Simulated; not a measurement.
## CuSn3: geometry relaxation (part 1 of 2)

The run: geometry relaxation of CuSn3 (Pm-3m, 4 atoms in the cell). Method and program: DFT r2SCAN, scalar-relativistic, plane waves, PAW, no spin polarisation.

The structure was made by swapping elements on the sites of another compound; it need not be a known phase. It belongs to a series of runs on one base structure; here: Cu3Au (L1_2) type (Pm-3m, No. 221). Figures and captions count atoms from 1; the log counts them from 0 in places.

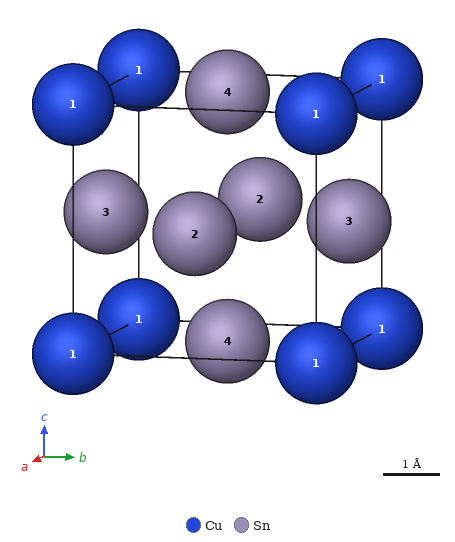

Figure 1. The starting structure (spheres-only view of the cell of the calculation, seen slightly off an axis; atoms are numbered from 1 in the order of the input).

Input file
```yaml
crystal:
  lattice:
    - [4.5479441289, 0.0, 0.0]
    - [0.0, 4.5479441289, 0.0]
    - [0.0, 0.0, 4.5479441289]
  atoms:
    - { symbol: Cu, position: [0.0, 0.0, 0.0] }
    - { symbol: Sn, position: [0.0, 0.5, 0.5] }
    - { symbol: Sn, position: [0.5, 0.0, 0.5] }
    - { symbol: Sn, position: [0.5, 0.5, 0.0] }
basis:
  ecutwfc: 500
kpoints:
  mp_grid: { grid: [10, 10, 10] }
hamiltonian:
  xc: r2scan
scf:
  occupations: { method: gaussian, width: 0.1 }
output:
  forces: true
  stress: true
  eigenvalues: true
  write_density: true
  write_potential: true
  elf: true
  volumetric_format: npy
relax:
  adjacent_minimum: "off"
  f_tol: 0.01
  max_steps: 80
  cell: { stress_tol: 0.05 }
```

Hardware: 1 thread of Intel Xeon (Granite Rapids), 192 GiB of memory available, shared host.

Run as:
```bash
dft run input.yaml --threads 1 --pin off --max-ram 2560MiB --backend cpu --events-out ev --progress --plain --runs-dir out
```

Output
```
Engine: dft, x86_64-unknown-linux-gnu
Pseudopotentials: kind: paw
Pseudopotential: Cu, paw, valence charge 19, recommended cutoff 500 eV (meta_gga), Cu.paw
Pseudopotential: Sn, paw, valence charge 14, recommended cutoff 500 eV (meta_gga), Sn.paw
Functional definition: r2SCAN
  parameter k0 = 0.174
  parameter k1 = 0.065
  parameter a1 = 4.9479
  exchange = r2scan_x(k0 = k0, k1 = k1, a1 = a1)
  correlation = r2scan_c
Crystal: 4 atoms, lattice volume = 94.069 Å³
Basis set: ecut = 500 eV, 2373 PW (Γ), exchange–correlation on 144×144×144 points (64 copies of the dense FFT grid, shifted against one another)
Bands: 37, of which v1, the nominal top of the filled ones, is band 31 counted from 1 (30 counted from 0)
Symmetry: 48 space group operations
Space group: Pm-3m (ITA 221), of the structure as read, at distance tolerance 4.5e-5 Å
k-points: 56 of 1000
Non-local potential: Cu, projectors of the file, l = 0: 3, l = 1: 2, l = 2: 3, l = 3: 1
Non-local potential: Sn, projectors of the file, l = 0: 2, l = 1: 2, l = 2: 2, l = 3: 2
PAW form: soft (Blöchl's): semilocal exchange-correlation on the pseudo side does not see the compensation charge
PAW frozen core: Cu, regenerated for the run's functional (the file was generated under x = pbe(κ = 0.804, μ = 0.2195149727645171), c = pbe(β = 0.06672455060314922))
PAW frozen core: Sn, regenerated for the run's functional (the file was generated under x = pbe(κ = 0.804, μ = 0.2195149727645171), c = pbe(β = 0.06672455060314922))
PAW one-centre angular grid: Cu, 590 points (default); XC on 160 Gauss nodes
PAW one-centre angular grid: Sn, 590 points (default); XC on 249 of its mesh's 2787 points in the sphere
Initial density: superposition of atomic densities (neutral atoms: chi_scale 0, normalization atom), corrected by the library's trained network
Initial wavefunctions: pseudopotential atomic-orbital guess
Functional: x = r2scan, c = r2scan; τ floored in thin density (d = 2e-4 eV/Å³)
SCF iter   1: F=—  HF=-24745.612749 eV  |F-HF|=—  |Δ(HF+E_count)|=         —  Δρ=2.31e-2  dr2=3.19e-1  dr2_τ=1.88e-3  ethr=1.77e-3  ⟨swp⟩=6.9  Hψ=8529  notcnv=0  defer=4
preconditioner: auto → Kerker (q_TF=auto, 2.538 Å⁻¹)  [metal: Δε(μ)=0.044 eV  Ē_g=17.682 eV  σ=0.100 eV  W_gap=0.24  n_scr=26 (ndim 8)  ℏωp=27.9 eV  f_vac=0.000  D(μ)=3.06/eV (n_scr^D=26)]
SCF iter   2: F=—  HF=-24745.631762 eV  |F-HF|=—  |Δ(HF+E_count)|=   1.90e-2  Δρ=1.60e-2  dr2=1.38e-1  dr2_τ=2.03e-3  ethr=5.23e-4  ⟨swp⟩=2.0  Hψ=4504  notcnv=0  defer=86
SCF iter   3: F=—  HF=-24745.592293 eV  |F-HF|=—  |Δ(HF+E_count)|=   3.95e-2  Δρ=5.73e-3  dr2=2.34e-2  dr2_τ=1.66e-4  ethr=2.27e-4  ⟨swp⟩=2.0  Hψ=3963  notcnv=0  defer=86
SCF iter   4: F=—  HF=-24745.590062 eV  |F-HF|=—  |Δ(HF+E_count)|=   2.23e-3  Δρ=9.98e-4  dr2=8.73e-4  dr2_τ=5.83e-6  ethr=3.84e-5  ⟨swp⟩=1.9  Hψ=2666  notcnv=0  defer=86
SCF iter   5: F=—  HF=-24745.590738 eV  |F-HF|=—  |Δ(HF+E_count)|=   6.76e-4  Δρ=7.55e-4  dr2=4.98e-4  dr2_τ=3.12e-6  ethr=1.43e-6  ⟨swp⟩=2.0  Hψ=2469  notcnv=0  defer=86
SCF iter   6: F=—  HF=-24745.590934 eV  |F-HF|=—  |Δ(HF+E_count)|=   1.95e-4  Δρ=3.51e-4  dr2=8.89e-5  dr2_τ=5.30e-7  ethr=8.16e-7  ⟨swp⟩=2.0  Hψ=2633  notcnv=0  defer=86
SCF iter   7: F=—  HF=-24745.590962 eV  |F-HF|=—  |Δ(HF+E_count)|=   2.79e-5  Δρ=8.66e-5  dr2=6.61e-6  dr2_τ=4.46e-8  ethr=1.46e-7  ⟨swp⟩=2.0  Hψ=2636  notcnv=0  defer=86
SCF iter   8: F=—  HF=-24745.590965 eV  |F-HF|=—  |Δ(HF+E_count)|=   3.77e-6  Δρ=1.55e-5  dr2=3.87e-7  dr2_τ=6.28e-9  ethr=1.08e-8  ⟨swp⟩=2.0  Hψ=2639  notcnv=0  defer=86
SCF iter   9: F=—  HF=-24745.590966 eV  |F-HF|=—  |Δ(HF+E_count)|=   2.53e-7  Δρ=1.18e-5  dr2=2.09e-7  dr2_τ=4.08e-10  ethr=1.64e-10  ⟨swp⟩=13.9  Hψ=14793  notcnv=0
SCF iter  10: F=-24745.590966 eV  HF=-24745.590966 eV  |F-HF|=1.82e-9  |Δ(HF+E_count)|=   4.44e-8  Δρ=1.35e-6  dr2=4.50e-9  dr2_τ=6.99e-11  ethr=1.64e-10  ⟨swp⟩=6.9  Hψ=12855  notcnv=0
SCF 1 converged in 10 iterations: F = -24745.590966 eV  dr2 = 4.50e-9
  greatest PAW one-centre occupation: 1.000 electrons in one spin orbital (limit 2), on the Cu atom at site 0 (counted from 0), in its partial waves of l = 0
relax step   1: F+E_penalty+E_count = -24745.59096557 eV  Δ(F+E_penalty+E_count) = +0.000e0 eV  max|allowed force component| = 5.220e-29 eV/Å  Δτ_max = 0.0000 Å  P = -0.589 GPa  Ω = 94.069 Å³  (10 SCF iters, dr2 threshold 1.00e-7 eV, accepted)
Crystal: 4 atoms, lattice volume = 92.720 Å³
Initial density: handed on by an earlier stage of this run
Initial wavefunctions: those handed on with the density
iter 1 solved again at ethr=5.44e-6 eV; its pass at ethr=3.10e-3 eV (dr2=3.32e-3 eV) is discarded
SCF iter   1: F=—  HF=-24745.583344 eV  |F-HF|=—  |Δ(HF+E_count)|=         —  Δρ=2.36e-3  dr2=3.17e-3  dr2_τ=3.51e-3  ethr=5.44e-6  ⟨swp⟩=1.7  Hψ=9832  notcnv=0
preconditioner: auto → Kerker (q_TF=auto, 2.544 Å⁻¹)  [metal: Δε(μ)=0.021 eV  Ē_g=17.613 eV  σ=0.100 eV  W_gap=0.12  n_scr=26 (ndim 8)  ℏωp=28.1 eV  f_vac=0.000  D(μ)=3.08/eV (n_scr^D=26)]
SCF iter   2: F=—  HF=-24745.593192 eV  |F-HF|=—  |Δ(HF+E_count)|=   9.85e-3  Δρ=2.23e-3  dr2=2.41e-3  dr2_τ=1.91e-5  ethr=5.19e-6  ⟨swp⟩=2.0  Hψ=3791  notcnv=0
SCF iter   3: F=—  HF=-24745.592585 eV  |F-HF|=—  |Δ(HF+E_count)|=   6.06e-4  Δρ=2.83e-4  dr2=3.94e-5  dr2_τ=3.61e-7  ethr=3.95e-6  ⟨swp⟩=2.0  Hψ=2450  notcnv=0
SCF iter   4: F=—  HF=-24745.592574 eV  |F-HF|=—  |Δ(HF+E_count)|=   1.09e-5  Δρ=1.32e-4  dr2=2.21e-5  dr2_τ=3.49e-7  ethr=6.45e-8  ⟨swp⟩=2.0  Hψ=3792  notcnv=0
SCF iter   5: F=—  HF=-24745.592583 eV  |F-HF|=—  |Δ(HF+E_count)|=   8.99e-6  Δρ=1.50e-4  dr2=9.49e-6  dr2_τ=2.40e-8  ethr=3.62e-8  ⟨swp⟩=2.0  Hψ=2544  notcnv=0
SCF iter   6: F=—  HF=-24745.592585 eV  |F-HF|=—  |Δ(HF+E_count)|=   2.04e-6  Δρ=5.02e-5  dr2=1.45e-6  dr2_τ=9.69e-9  ethr=1.56e-8  ⟨swp⟩=2.0  Hψ=2453  notcnv=0
SCF iter   7: F=—  HF=-24745.592586 eV  |F-HF|=—  |Δ(HF+E_count)|=   3.12e-7  Δρ=2.66e-5  dr2=4.90e-7  dr2_τ=1.01e-9  ethr=6.56e-10  ⟨swp⟩=10.1  Hψ=13877  notcnv=0
SCF iter   8: F=-24745.592586 eV  HF=-24745.592586 eV  |F-HF|=9.34e-8  |Δ(HF+E_count)|=   3.78e-8  Δρ=1.94e-5  dr2=2.17e-7  dr2_τ=2.17e-10  ethr=6.56e-10  ⟨swp⟩=8.4  Hψ=12047  notcnv=0
SCF 2 converged in 8 iterations: F = -24745.592586 eV  dr2 = 2.17e-7
relax step   2: F+E_penalty+E_count = -24745.59258568 eV  Δ(F+E_penalty+E_count) = -1.620e-3 eV  max|allowed force component| = 5.746e-29 eV/Å  Δτ_max = 0.0000 Å  P = +0.266 GPa  Ω = 92.720 Å³  energy of the carried Pulay correction = +2.112e-4 eV  (8 SCF iters, dr2 threshold 4.00e-7 eV, accepted)
Crystal: 4 atoms, lattice volume = 93.135 Å³
iter 1 solved again at ethr=6.90e-7 eV; its pass at ethr=3.10e-3 eV (dr2=4.21e-4 eV) is discarded
SCF iter   1: F=—  HF=-24745.591951 eV  |F-HF|=—  |Δ(HF+E_count)|=         —  Δρ=7.49e-4  dr2=3.20e-4  dr2_τ=3.39e-4  ethr=6.90e-7  ⟨swp⟩=2.0  Hψ=9396  notcnv=0
preconditioner: auto → Kerker (q_TF=auto, 2.542 Å⁻¹)  [metal: Δε(μ)=0.030 eV  Ē_g=17.606 eV  σ=0.100 eV  W_gap=0.17  n_scr=26 (ndim 8)  ℏωp=28.0 eV  f_vac=0.000  D(μ)=3.13/eV (n_scr^D=26)]
SCF iter   2: F=—  HF=-24745.592919 eV  |F-HF|=—  |Δ(HF+E_count)|=   9.69e-4  Δρ=7.02e-4  dr2=2.43e-4  dr2_τ=1.95e-6  ethr=5.25e-7  ⟨swp⟩=2.0  Hψ=3791  notcnv=0
SCF iter   3: F=—  HF=-24745.592857 eV  |F-HF|=—  |Δ(HF+E_count)|=   6.22e-5  Δρ=7.86e-5  dr2=3.22e-6  dr2_τ=3.96e-8  ethr=3.98e-7  ⟨swp⟩=2.0  Hψ=2452  notcnv=0
SCF iter   4: F=—  HF=-24745.592855 eV  |F-HF|=—  |Δ(HF+E_count)|=   2.14e-6  Δρ=4.05e-5  dr2=1.94e-6  dr2_τ=3.14e-8  ethr=5.28e-9  ⟨swp⟩=2.0  Hψ=3792  notcnv=0
SCF iter   5: F=—  HF=-24745.592856 eV  |F-HF|=—  |Δ(HF+E_count)|=   8.01e-7  Δρ=4.36e-5  dr2=8.05e-7  dr2_τ=2.52e-9  ethr=3.18e-9  ⟨swp⟩=2.0  Hψ=2545  notcnv=0
SCF iter   6: F=-24745.592856 eV  HF=-24745.592856 eV  |F-HF|=8.32e-9  |Δ(HF+E_count)|=   1.88e-7  Δρ=1.33e-5  dr2=8.90e-8  dr2_τ=1.07e-9  ethr=2.89e-10  ⟨swp⟩=7.0  Hψ=12804  notcnv=0
SCF 3 converged in 6 iterations: F = -24745.592856 eV  dr2 = 8.90e-8
relax step   3: F+E_penalty+E_count = -24745.59285612 eV  Δ(F+E_penalty+E_count) = -2.704e-4 eV  max|allowed force component| = 1.639e-29 eV/Å  Δτ_max = 0.0000 Å  P = -0.005 GPa  Ω = 93.135 Å³  energy of the carried Pulay correction = +1.459e-4 eV  (6 SCF iters, dr2 threshold 1.76e-7 eV, accepted)
Initial wavefunctions: pseudopotential atomic-orbital guess (no wavefunctions were taken with the density)
iter 1 solved again at ethr=6.17e-8 eV; its pass at ethr=3.10e-3 eV (dr2=3.76e-5 eV) is discarded
SCF iter   1: F=—  HF=-24745.592718 eV  |F-HF|=—  |Δ(HF+E_count)|=         —  Δρ=2.09e-5  dr2=1.82e-7  dr2_τ=5.57e-8  ethr=6.17e-8  ⟨swp⟩=3.4  Hψ=14320  notcnv=0
preconditioner: auto → Kerker (q_TF=auto, 2.542 Å⁻¹)  [metal: Δε(μ)=0.032 eV  Ē_g=17.603 eV  σ=0.100 eV  W_gap=0.18  n_scr=26 (ndim 8)  ℏωp=28.0 eV  f_vac=0.000  D(μ)=3.12/eV (n_scr^D=26)]
SCF iter   2: F=—  HF=-24745.592718 eV  |F-HF|=—  |Δ(HF+E_count)|=   9.94e-8  Δρ=1.35e-5  dr2=8.41e-8  dr2_τ=8.23e-9  ethr=2.98e-10  ⟨swp⟩=2.0  Hψ=3176  notcnv=0
SCF iter   3: F=—  HF=-24745.592718 eV  |F-HF|=—  |Δ(HF+E_count)|=   3.76e-8  Δρ=3.53e-6  dr2=9.16e-9  dr2_τ=1.44e-10  ethr=1.38e-10  ⟨swp⟩=2.0  Hψ=3789  notcnv=0
SCF iter   4: F=—  HF=-24745.592718 eV  |F-HF|=—  |Δ(HF+E_count)|=   5.36e-9  Δρ=1.74e-6  dr2=1.97e-9  dr2_τ=2.47e-11  ethr=1.50e-11  ⟨swp⟩=2.0  Hψ=3785  notcnv=0
SCF iter   5: F=—  HF=-24745.592718 eV  |F-HF|=—  |Δ(HF+E_count)|=   1.54e-9  Δρ=3.84e-6  dr2=1.08e-8  dr2_τ=4.07e-11  ethr=3.24e-12  ⟨swp⟩=2.0  Hψ=3793  notcnv=0  recentre
SCF iter   6: F=—  HF=-24745.592718 eV  |F-HF|=—  |Δ(HF+E_count)|=   1.55e-9  Δρ=5.12e-7  dr2=1.28e-10  dr2_τ=2.32e-12  ethr=3.24e-12  ⟨swp⟩=2.0  Hψ=3793  notcnv=0
SCF iter   7: F=-24745.592718 eV  HF=-24745.592718 eV  |F-HF|=0.00e0  |Δ(HF+E_count)|=  1.24e-10  Δρ=1.69e-7  dr2=2.25e-11  dr2_τ=8.80e-13  ethr=1.00e-12  ⟨swp⟩=6.2  Hψ=8731  notcnv=0
SCF 4 converged in 7 iterations: F = -24745.592718 eV  dr2 = 2.25e-11
relax step   4: F+E_penalty+E_count = -24745.59271844 eV  Δ(F+E_penalty+E_count) = +1.377e-4 eV  max|allowed force component| = 2.051e-29 eV/Å  Δτ_max = 0.0000 Å  P = -0.007 GPa  Ω = 93.135 Å³  stress off target by 6.70e-3 GPa  SCF on the basis re-selected at this cell (its energy is not comparable with the rows above)  (7 SCF iters)
```

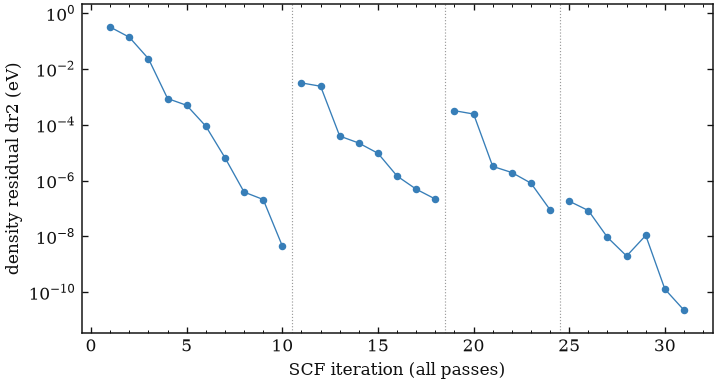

Figure 2. Convergence of the self-consistent field: density residual dr2 against the SCF iteration. The dotted lines part the SCF passes of the relaxation: geometry steps, rejected trials and re-solves on a re-selected basis. The passes take 10, 8, 6 and 7 iterations.

The r2SCAN cell relaxation behind this (4 atoms in its input) took 58 s of wall time on one thread of Intel Xeon 6975P-C (Granite Rapids). The machine was shared with other jobs. The program was a development build.
